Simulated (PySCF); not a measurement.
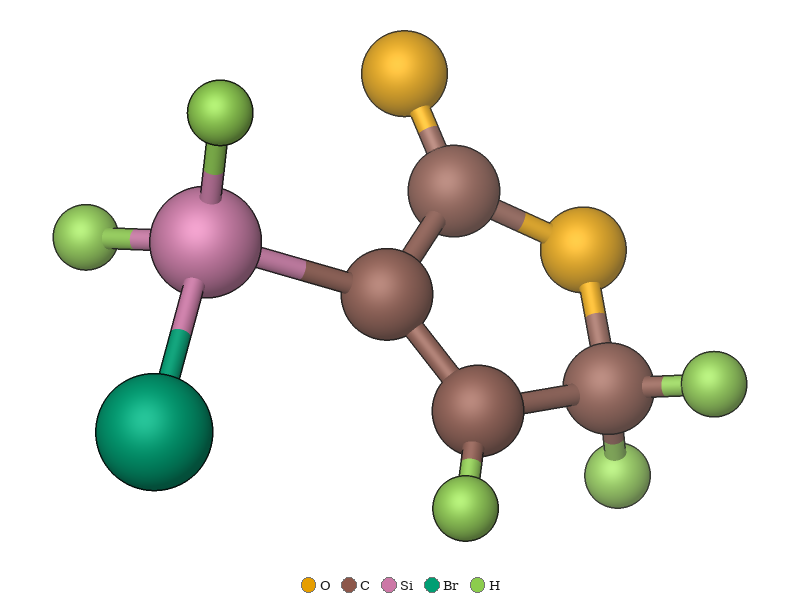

Computed geometry: GFN2-xTB optimisation. No frequency run is at hand to confirm it as a minimum. Properties computed with PBE0/def2-SVPD, gas phase (PySCF 2.14.0). Excitations: vertical, linear response.

> Give the HOMO energy (Kohn–Sham orbital) at this level.

−8.32 eV.

> What is the dipole moment?

3.66 D.

> What is the HOMO–LUMO gap?

6.45 eV.

> Estimate the mean static polarisability.

96.0 bohr³.

The geometry is semi-empirical. Around Br, Si such bond lengths and angles can be off by a tenth of an ångström or more and by several degrees, and values that hang on the shape move with them.

The TDDFT PBE0/def2-SVPD run behind this (13 atoms in its input) took 1.7 min of wall time on one thread of Arm Neoverse N1, with a peak memory of 1 GiB. The host was shared, so the time is rough.
